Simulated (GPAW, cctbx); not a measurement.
# Where the spherical-atom model fails for Mn₃AlC

Mn₃AlC (space group Pm3̄m, No. 221), with a = 3.810 Å. X-ray intensities were simulated from a density by PBE in GPAW (a 550 eV cutoff and 6 × 6 × 6 k-points), with known thermal motion and noise (60,000 counts for the strongest reflection, and 0.5 % on top), and then refined in cctbx with spherical atoms, as is usual. The goodness of fit tells how far the misfit exceeds the noise, for three ranges of the data; d is the spacing of the reflecting planes.

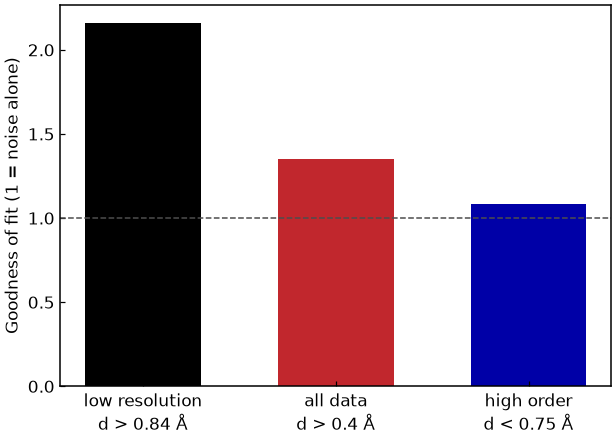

With the low-resolution data alone the goodness of fit is 2.2, with the high-order data 1.1. Electrons moved by bonding scatter mostly to low angles, and spherical atoms can't follow them there. In all three fits the displacement parameters stay within 5 % or three standard uncertainties of the true ones.

| data | unique reflections | goodness of fit | R1 (%) |
| --- | --- | --- | --- |
| low resolution | 21 | 2.16 | 0.34 |
| all data | 127 | 1.35 | 0.32 |
| high order | 101 | 1.08 | 0.29 |

Whether Mn₃AlC takes this structure at room conditions isn't tested here.

Run times and hardware (Mn3AlC), on shared hosts:

| program | run | level | atoms | k-mesh | cutoff | hardware | runs | wall time |
| --- | --- | --- | --- | --- | --- | --- | --- | --- |
| GPAW | SCF and density | PBE, spin-polarised | 5 | 6×6×6 | 550 eV | 4 MPI ranks of Intel Xeon at 2.60GHz (Ice Lake) | 1 | 26 s |
| cctbx | simulated reflections | – | – | – | – | 1 thread of Intel Xeon at 2.60GHz (Ice Lake) | 1 | 0.26 s |
| cctbx | refinement | – | – | – | – | 1 thread of Intel Xeon at 2.60GHz (Ice Lake) | 3 | 0.35 to 0.37 s each |

Each time is that of one step. Some steps read the files of earlier runs, which need not all be listed here.
